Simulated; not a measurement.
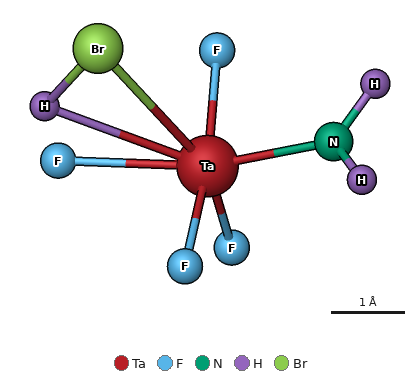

**Figure 1.** The input geometry (ball-and-stick view, seen at a tilt). Sticks mark near contacts. Bond lengths as drawn: Br–H 1.62 Å, Br–Ta 2.89 Å, F–Ta 1.85 to 2.08 Å, H–N 1.01 Å, H–Ta 2.48 Å and N–Ta 1.94 Å.

**TaNH3BrF4: molecular dynamics (part 1 of 5)**

The run: molecular dynamics of TaNH3BrF4. Method and program: RHF/def2-SVP.

It belongs to a series of runs on one base structure; here: dynamics from the highest image of the converged band.

Input file
```yaml
crystal:
  periodic: [false, false, false]
  atoms:
    - { symbol: Ta, position_ang: [0.031401, -0.347786, 0.121524] }
    - { symbol: F, position_ang: [1.975735, 0.283726, 0.499327] }
    - { symbol: F, position_ang: [-0.306039, -0.159175, 1.956208] }
    - { symbol: F, position_ang: [0.595561, -0.812967, -1.605238] }
    - { symbol: F, position_ang: [-0.593931, 1.332252, -0.346277] }
    - { symbol: "N", position_ang: [-1.497318, -1.526238, -0.050784] }
    - { symbol: H, position_ang: [-2.116036, -1.772963, 0.703092] }
    - { symbol: H, position_ang: [-1.704234, -2.058441, -0.879428] }
    - { symbol: Br, position_ang: [1.895133, -2.394, 0.967876] }
    - { symbol: H, position_ang: [2.360328, -0.847506, 0.8012] }
basis:
  gaussian: { orbitals: def2-SVP }
hamiltonian:
  xc: hf
md:
  timestep: 0.5
  n_steps: 200
  ensemble: nve
  temperature: 300.0
  initial_velocities: maxwell_boltzmann
  seed: 8165
```

Machine: 4 threads of Intel Xeon (Granite Rapids), 32 GiB of memory available, shared host.

Launch command:
```bash
dft run input.yaml --threads 4 --pin off --max-ram 5120MiB --backend cpu --events-out ev --progress --plain --runs-dir out
```

Output
```
Engine: dft, x86_64-unknown-linux-gnu
Functional definition: HF
  exchange = exact_x
  correlation = 0
1553 factors; integrals over basis functions are off by at most 3.0e-4 eV
mean field evaluation 1: about -83866.8265 eV, gradient 6.5e1 eV
mean field evaluation 2: about -83866.9987 eV, gradient 6.5e1 eV
mean field evaluation 4: about -83874.7967 eV, gradient 3.6e0 eV
mean field evaluation 8: about -83874.8687 eV, gradient 3.6e-1 eV
mean field -83874.87022763 eV, -3082.3446284366 hartree, gradient 8.3e-6 eV, S^2 0.000000; 0 other end points of the search recorded, 0 dependent functions left out
the calculation of the forces begins
reference -83874.87022763 eV, -3082.3446284366 hartree; 47, 47 occupied and 102, 102 virtual orbitals, 1553 factors
md step     0: t =     0.00 fs  T =   300.0 K  F+E_penalty+E_count = -83874.87022763 eV  E_kin = 0.310224 eV  conserved = -83874.56000364 eV  (45 SCF iters)
these checks for a lower state are left out or cut short: starts, cluster_reference, orbital_swaps, neighbouring_geometries, increment
1553 factors; integrals over basis functions are off by at most 3.1e-4 eV
mean field evaluation 16: about -83874.5357 eV, gradient 5.2e0 eV
mean field -83874.86261088 eV, -3082.3443485261 hartree, gradient 1.5e-5 eV, S^2 0.000000; 0 other end points of the search recorded, 0 dependent functions left out
the calculation of the forces begins
reference -83874.86261088 eV, -3082.3443485261 hartree; 47, 47 occupied and 102, 102 virtual orbitals, 1553 factors
md step     1: t =     0.50 fs  T =   292.8 K  F+E_penalty+E_count = -83874.86261088 eV  E_kin = 0.302742 eV  conserved = -83874.55986861 eV  (42 SCF iters)
[... from here on the SCF iterations and repeated set-up lines of each step are left out, up to the last step ...]
md step     2: t =     1.00 fs  T =   274.4 K  F+E_penalty+E_count = -83874.84309692 eV  E_kin = 0.283757 eV  conserved = -83874.55933945 eV  (42 SCF iters)
md step     3: t =     1.50 fs  T =   252.8 K  F+E_penalty+E_count = -83874.82008231 eV  E_kin = 0.261397 eV  conserved = -83874.55868507 eV  (42 SCF iters)
md step     4: t =     2.00 fs  T =   237.2 K  F+E_penalty+E_count = -83874.80362698 eV  E_kin = 0.245291 eV  conserved = -83874.55833610 eV  (42 SCF iters)
md step     5: t =     2.50 fs  T =   232.6 K  F+E_penalty+E_count = -83874.79903187 eV  E_kin = 0.240493 eV  conserved = -83874.55853920 eV  (43 SCF iters)
md step     6: t =     3.00 fs  T =   236.1 K  F+E_penalty+E_count = -83874.80323316 eV  E_kin = 0.244109 eV  conserved = -83874.55912463 eV  (44 SCF iters)
md step     7: t =     3.50 fs  T =   239.4 K  F+E_penalty+E_count = -83874.80727325 eV  E_kin = 0.247603 eV  conserved = -83874.55967061 eV  (44 SCF iters)
md step     8: t =     4.00 fs  T =   234.7 K  F+E_penalty+E_count = -83874.80255464 eV  E_kin = 0.242695 eV  conserved = -83874.55985982 eV  (44 SCF iters)
md step     9: t =     4.50 fs  T =   218.7 K  F+E_penalty+E_count = -83874.78575779 eV  E_kin = 0.226106 eV  conserved = -83874.55965213 eV  (44 SCF iters)
md step    10: t =     5.00 fs  T =   193.9 K  F+E_penalty+E_count = -83874.75970448 eV  E_kin = 0.200496 eV  conserved = -83874.55920877 eV  (44 SCF iters)
md step    11: t =     5.50 fs  T =   166.6 K  F+E_penalty+E_count = -83874.73105322 eV  E_kin = 0.172311 eV  conserved = -83874.55874176 eV  (43 SCF iters)
md step    12: t =     6.00 fs  T =   143.7 K  F+E_penalty+E_count = -83874.70702171 eV  E_kin = 0.148604 eV  conserved = -83874.55841813 eV  (44 SCF iters)
md step    13: t =     6.50 fs  T =   129.9 K  F+E_penalty+E_count = -83874.69268779 eV  E_kin = 0.134358 eV  conserved = -83874.55832947 eV  (45 SCF iters)
md step    14: t =     7.00 fs  T =   126.6 K  F+E_penalty+E_count = -83874.68945616 eV  E_kin = 0.130963 eV  conserved = -83874.55849341 eV  (44 SCF iters)
md step    15: t =     7.50 fs  T =   131.4 K  F+E_penalty+E_count = -83874.69475284 eV  E_kin = 0.135894 eV  conserved = -83874.55885852 eV  (44 SCF iters)
md step    16: t =     8.00 fs  T =   138.9 K  F+E_penalty+E_count = -83874.70288685 eV  E_kin = 0.143582 eV  conserved = -83874.55930449 eV  (44 SCF iters)
md step    17: t =     8.50 fs  T =   142.5 K  F+E_penalty+E_count = -83874.70703164 eV  E_kin = 0.147381 eV  conserved = -83874.55965054 eV  (44 SCF iters)
md step    18: t =     9.00 fs  T =   137.7 K  F+E_penalty+E_count = -83874.70211809 eV  E_kin = 0.142419 eV  conserved = -83874.55969879 eV  (43 SCF iters)
md step    19: t =     9.50 fs  T =   124.3 K  F+E_penalty+E_count = -83874.68783440 eV  E_kin = 0.128487 eV  conserved = -83874.55934754 eV  (44 SCF iters)
md step    20: t =    10.00 fs  T =   107.6 K  F+E_penalty+E_count = -83874.66996745 eV  E_kin = 0.111236 eV  conserved = -83874.55873129 eV  (67 SCF iters)
md step    21: t =    10.50 fs  T =    96.6 K  F+E_penalty+E_count = -83874.65812336 eV  E_kin = 0.099895 eV  conserved = -83874.55822788 eV  (44 SCF iters)
md step    22: t =    11.00 fs  T =    98.4 K  F+E_penalty+E_count = -83874.65997863 eV  E_kin = 0.101774 eV  conserved = -83874.55820452 eV  (44 SCF iters)
md step    23: t =    11.50 fs  T =   113.3 K  F+E_penalty+E_count = -83874.67587649 eV  E_kin = 0.117190 eV  conserved = -83874.55868675 eV  (44 SCF iters)
md step    24: t =    12.00 fs  T =   134.5 K  F+E_penalty+E_count = -83874.69846287 eV  E_kin = 0.139134 eV  conserved = -83874.55932936 eV  (44 SCF iters)
md step    25: t =    12.50 fs  T =   152.8 K  F+E_penalty+E_count = -83874.71776054 eV  E_kin = 0.158032 eV  conserved = -83874.55972897 eV  (44 SCF iters)
md step    26: t =    13.00 fs  T =   162.0 K  F+E_penalty+E_count = -83874.72726279 eV  E_kin = 0.167549 eV  conserved = -83874.55971417 eV  (44 SCF iters)
md step    27: t =    13.50 fs  T =   161.9 K  F+E_penalty+E_count = -83874.72674752 eV  E_kin = 0.167374 eV  conserved = -83874.55937345 eV  (44 SCF iters)
md step    28: t =    14.00 fs  T =   156.9 K  F+E_penalty+E_count = -83874.72115371 eV  E_kin = 0.162239 eV  conserved = -83874.55891519 eV  (44 SCF iters)
md step    29: t =    14.50 fs  T =   153.7 K  F+E_penalty+E_count = -83874.71745313 eV  E_kin = 0.158919 eV  conserved = -83874.55853456 eV  (44 SCF iters)
md step    30: t =    15.00 fs  T =   157.8 K  F+E_penalty+E_count = -83874.72156243 eV  E_kin = 0.163209 eV  conserved = -83874.55835293 eV  (43 SCF iters)
md step    31: t =    15.50 fs  T =   172.1 K  F+E_penalty+E_count = -83874.73633730 eV  E_kin = 0.177925 eV  conserved = -83874.55841210 eV  (44 SCF iters)
md step    32: t =    16.00 fs  T =   195.5 K  F+E_penalty+E_count = -83874.76084812 eV  E_kin = 0.202162 eV  conserved = -83874.55868607 eV  (44 SCF iters)
md step    33: t =    16.50 fs  T =   224.1 K  F+E_penalty+E_count = -83874.79079701 eV  E_kin = 0.231707 eV  conserved = -83874.55909029 eV  (42 SCF iters)
md step    34: t =    17.00 fs  T =   251.9 K  F+E_penalty+E_count = -83874.81993163 eV  E_kin = 0.260449 eV  conserved = -83874.55948308 eV  (42 SCF iters)
md step    35: t =    17.50 fs  T =   273.4 K  F+E_penalty+E_count = -83874.84236031 eV  E_kin = 0.282676 eV  conserved = -83874.55968454 eV  (43 SCF iters)
md step    36: t =    18.00 fs  T =   286.1 K  F+E_penalty+E_count = -83874.85538147 eV  E_kin = 0.295837 eV  conserved = -83874.55954459 eV  (43 SCF iters)
md step    37: t =    18.50 fs  T =   292.6 K  F+E_penalty+E_count = -83874.86164891 eV  E_kin = 0.302571 eV  conserved = -83874.55907804 eV  (43 SCF iters)
md step    38: t =    19.00 fs  T =   299.9 K  F+E_penalty+E_count = -83874.86869929 eV  E_kin = 0.310141 eV  conserved = -83874.55855781 eV  (41 SCF iters)
md step    39: t =    19.50 fs  T =   315.5 K  F+E_penalty+E_count = -83874.88468133 eV  E_kin = 0.326292 eV  conserved = -83874.55838955 eV  (42 SCF iters)
md step    40: t =    20.00 fs  T =   341.9 K  F+E_penalty+E_count = -83874.91232628 eV  E_kin = 0.353551 eV  conserved = -83874.55877564 eV  (42 SCF iters)
md step    41: t =    20.50 fs  T =   373.8 K  F+E_penalty+E_count = -83874.94602437 eV  E_kin = 0.386524 eV  conserved = -83874.55949990 eV  (42 SCF iters)
md step    42: t =    21.00 fs  T =   401.2 K  F+E_penalty+E_count = -83874.97500853 eV  E_kin = 0.414907 eV  conserved = -83874.56010190 eV  (42 SCF iters)
md step    43: t =    21.50 fs  T =   415.8 K  F+E_penalty+E_count = -83874.99018259 eV  E_kin = 0.429945 eV  conserved = -83874.56023724 eV  (42 SCF iters)
md step    44: t =    22.00 fs  T =   415.4 K  F+E_penalty+E_count = -83874.98939075 eV  E_kin = 0.429526 eV  conserved = -83874.55986497 eV  (42 SCF iters)
md step    45: t =    22.50 fs  T =   405.2 K  F+E_penalty+E_count = -83874.97822278 eV  E_kin = 0.419035 eV  conserved = -83874.55918772 eV  (42 SCF iters)
md step    46: t =    23.00 fs  T =   395.1 K  F+E_penalty+E_count = -83874.96701979 eV  E_kin = 0.408516 eV  conserved = -83874.55850396 eV  (42 SCF iters)
md step    47: t =    23.50 fs  T =   394.8 K  F+E_penalty+E_count = -83874.96628775 eV  E_kin = 0.408206 eV  conserved = -83874.55808160 eV  (42 SCF iters)
md step    48: t =    24.00 fs  T =   410.5 K  F+E_penalty+E_count = -83874.98253512 eV  E_kin = 0.424461 eV  conserved = -83874.55807440 eV  (42 SCF iters)
md step    49: t =    24.50 fs  T =   442.3 K  F+E_penalty+E_count = -83875.01587556 eV  E_kin = 0.457391 eV  conserved = -83874.55848424 eV  (43 SCF iters)
md step    50: t =    25.00 fs  T =   484.3 K  F+E_penalty+E_count = -83875.06000541 eV  E_kin = 0.500835 eV  conserved = -83874.55917028 eV  (41 SCF iters)
md step    51: t =    25.50 fs  T =   526.6 K  F+E_penalty+E_count = -83875.10441343 eV  E_kin = 0.544516 eV  conserved = -83874.55989742 eV  (41 SCF iters)
md step    52: t =    26.00 fs  T =   558.6 K  F+E_penalty+E_count = -83875.13807843 eV  E_kin = 0.577678 eV  conserved = -83874.56040047 eV  (64 SCF iters)
md step    53: t =    26.50 fs  T =   573.6 K  F+E_penalty+E_count = -83875.15361811 eV  E_kin = 0.593157 eV  conserved = -83874.56046098 eV  (42 SCF iters)
md step    54: t =    27.00 fs  T =   571.1 K  F+E_penalty+E_count = -83875.15060232 eV  E_kin = 0.590587 eV  conserved = -83874.56001561 eV  (41 SCF iters)
md step    55: t =    27.50 fs  T =   558.1 K  F+E_penalty+E_count = -83875.13633592 eV  E_kin = 0.577075 eV  conserved = -83874.55926116 eV  (41 SCF iters)
md step    56: t =    28.00 fs  T =   545.5 K  F+E_penalty+E_count = -83875.12270989 eV  E_kin = 0.564050 eV  conserved = -83874.55865969 eV  (41 SCF iters)
md step    57: t =    28.50 fs  T =   542.7 K  F+E_penalty+E_count = -83875.11965979 eV  E_kin = 0.561163 eV  conserved = -83874.55849652 eV  (42 SCF iters)
md step    58: t =    29.00 fs  T =   552.3 K  F+E_penalty+E_count = -83875.12995970 eV  E_kin = 0.571135 eV  conserved = -83874.55882450 eV  (42 SCF iters)
md step    59: t =    29.50 fs  T =   570.1 K  F+E_penalty+E_count = -83875.14885826 eV  E_kin = 0.589550 eV  conserved = -83874.55930824 eV  (42 SCF iters)
md step    60: t =    30.00 fs  T =   589.3 K  F+E_penalty+E_count = -83875.16901042 eV  E_kin = 0.609424 eV  conserved = -83874.55958691 eV  (41 SCF iters)
md step    61: t =    30.50 fs  T =   605.7 K  F+E_penalty+E_count = -83875.18589823 eV  E_kin = 0.626355 eV  conserved = -83874.55954321 eV  (41 SCF iters)
md step    62: t =    31.00 fs  T =   619.4 K  F+E_penalty+E_count = -83875.19979795 eV  E_kin = 0.640494 eV  conserved = -83874.55930420 eV  (41 SCF iters)
md step    63: t =    31.50 fs  T =   633.4 K  F+E_penalty+E_count = -83875.21405224 eV  E_kin = 0.654970 eV  conserved = -83874.55908236 eV  (39 SCF iters)
md step    64: t =    32.00 fs  T =   650.7 K  F+E_penalty+E_count = -83875.23188923 eV  E_kin = 0.672857 eV  conserved = -83874.55903245 eV  (40 SCF iters)
md step    65: t =    32.50 fs  T =   671.9 K  F+E_penalty+E_count = -83875.25398764 eV  E_kin = 0.694792 eV  conserved = -83874.55919530 eV  (39 SCF iters)
md step    66: t =    33.00 fs  T =   694.6 K  F+E_penalty+E_count = -83875.27775034 eV  E_kin = 0.718238 eV  conserved = -83874.55951268 eV  (39 SCF iters)
md step    67: t =    33.50 fs  T =   714.0 K  F+E_penalty+E_count = -83875.29815228 eV  E_kin = 0.738284 eV  conserved = -83874.55986785 eV  (39 SCF iters)
md step    68: t =    34.00 fs  T =   724.7 K  F+E_penalty+E_count = -83875.30955734 eV  E_kin = 0.749431 eV  conserved = -83874.56012599 eV  (39 SCF iters)
md step    69: t =    34.50 fs  T =   723.1 K  F+E_penalty+E_count = -83875.30788185 eV  E_kin = 0.747719 eV  conserved = -83874.56016332 eV  (39 SCF iters)
md step    70: t =    35.00 fs  T =   708.5 K  F+E_penalty+E_count = -83875.29258593 eV  E_kin = 0.732684 eV  conserved = -83874.55990178 eV  (39 SCF iters)
md step    71: t =    35.50 fs  T =   685.2 K  F+E_penalty+E_count = -83875.26787679 eV  E_kin = 0.708510 eV  conserved = -83874.55936650 eV  (39 SCF iters)
md step    72: t =    36.00 fs  T =   660.9 K  F+E_penalty+E_count = -83875.24221996 eV  E_kin = 0.683475 eV  conserved = -83874.55874519 eV  (39 SCF iters)
md step    73: t =    36.50 fs  T =   645.0 K  F+E_penalty+E_count = -83875.22531297 eV  E_kin = 0.666942 eV  conserved = -83874.55837094 eV  (41 SCF iters)
md step    74: t =    37.00 fs  T =   642.5 K  F+E_penalty+E_count = -83875.22292848 eV  E_kin = 0.664431 eV  conserved = -83874.55849741 eV  (40 SCF iters)
md step    75: t =    37.50 fs  T =   651.4 K  F+E_penalty+E_count = -83875.23273659 eV  E_kin = 0.673552 eV  conserved = -83874.55918445 eV  (40 SCF iters)
md step    76: t =    38.00 fs  T =   661.8 K  F+E_penalty+E_count = -83875.24436170 eV  E_kin = 0.684347 eV  conserved = -83874.56001473 eV  (40 SCF iters)
md step    77: t =    38.50 fs  T =   662.1 K  F+E_penalty+E_count = -83875.24513915 eV  E_kin = 0.684613 eV  conserved = -83874.56052593 eV  (41 SCF iters)
md step    78: t =    39.00 fs  T =   644.6 K  F+E_penalty+E_count = -83875.22703887 eV  E_kin = 0.666545 eV  conserved = -83874.56049375 eV  (41 SCF iters)
md step    79: t =    39.50 fs  T =   609.4 K  F+E_penalty+E_count = -83875.19021849 eV  E_kin = 0.630201 eV  conserved = -83874.56001709 eV  (41 SCF iters)
md step    80: t =    40.00 fs  T =   563.2 K  F+E_penalty+E_count = -83875.14176489 eV  E_kin = 0.582398 eV  conserved = -83874.55936730 eV  (41 SCF iters)
md step    81: t =    40.50 fs  T =   515.3 K  F+E_penalty+E_count = -83875.09167671 eV  E_kin = 0.532877 eV  conserved = -83874.55879936 eV  (42 SCF iters)
md step    82: t =    41.00 fs  T =   474.3 K  F+E_penalty+E_count = -83875.04888987 eV  E_kin = 0.490433 eV  conserved = -83874.55845678 eV  (41 SCF iters)
md step    83: t =    41.50 fs  T =   445.3 K  F+E_penalty+E_count = -83875.01890000 eV  E_kin = 0.460527 eV  conserved = -83874.55837298 eV  (41 SCF iters)
md step    84: t =    42.00 fs  T =   429.9 K  F+E_penalty+E_count = -83875.00307670 eV  E_kin = 0.444551 eV  conserved = -83874.55852545 eV  (39 SCF iters)
md step    85: t =    42.50 fs  T =   425.7 K  F+E_penalty+E_count = -83874.99906667 eV  E_kin = 0.440180 eV  conserved = -83874.55888618 eV  (42 SCF iters)
md step    86: t =    43.00 fs  T =   427.8 K  F+E_penalty+E_count = -83875.00167226 eV  E_kin = 0.442378 eV  conserved = -83874.55929391 eV  (42 SCF iters)
md step    87: t =    43.50 fs  T =   430.3 K  F+E_penalty+E_count = -83875.00463207 eV  E_kin = 0.444994 eV  conserved = -83874.55963832 eV  (42 SCF iters)
md step    88: t =    44.00 fs  T =   428.3 K  F+E_penalty+E_count = -83875.00271172 eV  E_kin = 0.442927 eV  conserved = -83874.55978476 eV  (42 SCF iters)
md step    89: t =    44.50 fs  T =   420.0 K  F+E_penalty+E_count = -83874.99393980 eV  E_kin = 0.434282 eV  conserved = -83874.55965793 eV  (43 SCF iters)
md step    90: t =    45.00 fs  T =   407.3 K  F+E_penalty+E_count = -83874.98052379 eV  E_kin = 0.421158 eV  conserved = -83874.55936570 eV  (43 SCF iters)
md step    91: t =    45.50 fs  T =   394.5 K  F+E_penalty+E_count = -83874.96709218 eV  E_kin = 0.407940 eV  conserved = -83874.55915186 eV  (43 SCF iters)
md step    92: t =    46.00 fs  T =   384.8 K  F+E_penalty+E_count = -83874.95702393 eV  E_kin = 0.397883 eV  conserved = -83874.55914120 eV  (43 SCF iters)
md step    93: t =    46.50 fs  T =   378.1 K  F+E_penalty+E_count = -83874.95027289 eV  E_kin = 0.390937 eV  conserved = -83874.55933592 eV  (44 SCF iters)
md step    94: t =    47.00 fs  T =   372.4 K  F+E_penalty+E_count = -83874.94444645 eV  E_kin = 0.385058 eV  conserved = -83874.55938805 eV  (42 SCF iters)
md step    95: t =    47.50 fs  T =   367.1 K  F+E_penalty+E_count = -83874.93878378 eV  E_kin = 0.379587 eV  conserved = -83874.55919693 eV  (42 SCF iters)
md step    96: t =    48.00 fs  T =   364.6 K  F+E_penalty+E_count = -83874.93594413 eV  E_kin = 0.377060 eV  conserved = -83874.55888405 eV  (43 SCF iters)
md step    97: t =    48.50 fs  T =   369.1 K  F+E_penalty+E_count = -83874.94039388 eV  E_kin = 0.381712 eV  conserved = -83874.55868206 eV  (42 SCF iters)
md step    98: t =    49.00 fs  T =   383.3 K  F+E_penalty+E_count = -83874.95504366 eV  E_kin = 0.396317 eV  conserved = -83874.55872649 eV  (43 SCF iters)
md step    99: t =    49.50 fs  T =   406.3 K  F+E_penalty+E_count = -83874.97916193 eV  E_kin = 0.420183 eV  conserved = -83874.55897907 eV  (43 SCF iters)
md step   100: t =    50.00 fs  T =   434.7 K  F+E_penalty+E_count = -83875.00879640 eV  E_kin = 0.449493 eV  conserved = -83874.55930376 eV  (43 SCF iters)
md step   101: t =    50.50 fs  T =   463.4 K  F+E_penalty+E_count = -83875.03872872 eV  E_kin = 0.479147 eV  conserved = -83874.55958194 eV  (45 SCF iters)
md step   102: t =    51.00 fs  T =   487.9 K  F+E_penalty+E_count = -83875.06431234 eV  E_kin = 0.504548 eV  conserved = -83874.55976470 eV  (43 SCF iters)
md step   103: t =    51.50 fs  T =   505.3 K  F+E_penalty+E_count = -83875.08236835 eV  E_kin = 0.522521 eV  conserved = -83874.55984737 eV  (39 SCF iters)
md step   104: t =    52.00 fs  T =   514.1 K  F+E_penalty+E_count = -83875.09144168 eV  E_kin = 0.531630 eV  conserved = -83874.55981208 eV  (43 SCF iters)
md step   105: t =    52.50 fs  T =   515.0 K  F+E_penalty+E_count = -83875.09216967 eV  E_kin = 0.532559 eV  conserved = -83874.55961021 eV  (43 SCF iters)
md step   106: t =    53.00 fs  T =   511.3 K  F+E_penalty+E_count = -83875.08802083 eV  E_kin = 0.528770 eV  conserved = -83874.55925069 eV  (44 SCF iters)
md step   107: t =    53.50 fs  T =   509.3 K  F+E_penalty+E_count = -83875.08536643 eV  E_kin = 0.526613 eV  conserved = -83874.55875298 eV  (44 SCF iters)
md step   108: t =    54.00 fs  T =   516.1 K  F+E_penalty+E_count = -83875.09204549 eV  E_kin = 0.533643 eV  conserved = -83874.55840224 eV  (45 SCF iters)
md step   109: t =    54.50 fs  T =   536.7 K  F+E_penalty+E_count = -83875.11339564 eV  E_kin = 0.554941 eV  conserved = -83874.55845469 eV  (44 SCF iters)
md step   110: t =    55.00 fs  T =   570.2 K  F+E_penalty+E_count = -83875.14853081 eV  E_kin = 0.589591 eV  conserved = -83874.55894004 eV  (44 SCF iters)
md step   111: t =    55.50 fs  T =   609.6 K  F+E_penalty+E_count = -83875.18997990 eV  E_kin = 0.630380 eV  conserved = -83874.55959976 eV  (44 SCF iters)
md step   112: t =    56.00 fs  T =   645.4 K  F+E_penalty+E_count = -83875.22750409 eV  E_kin = 0.667447 eV  conserved = -83874.56005752 eV  (44 SCF iters)
```

The run behind this (10 atoms in its input) needed 4.7 min of wall time on 4 threads of Intel Xeon 6975P-C (Granite Rapids). The machine was shared, so the time is rough. The program was a development build.
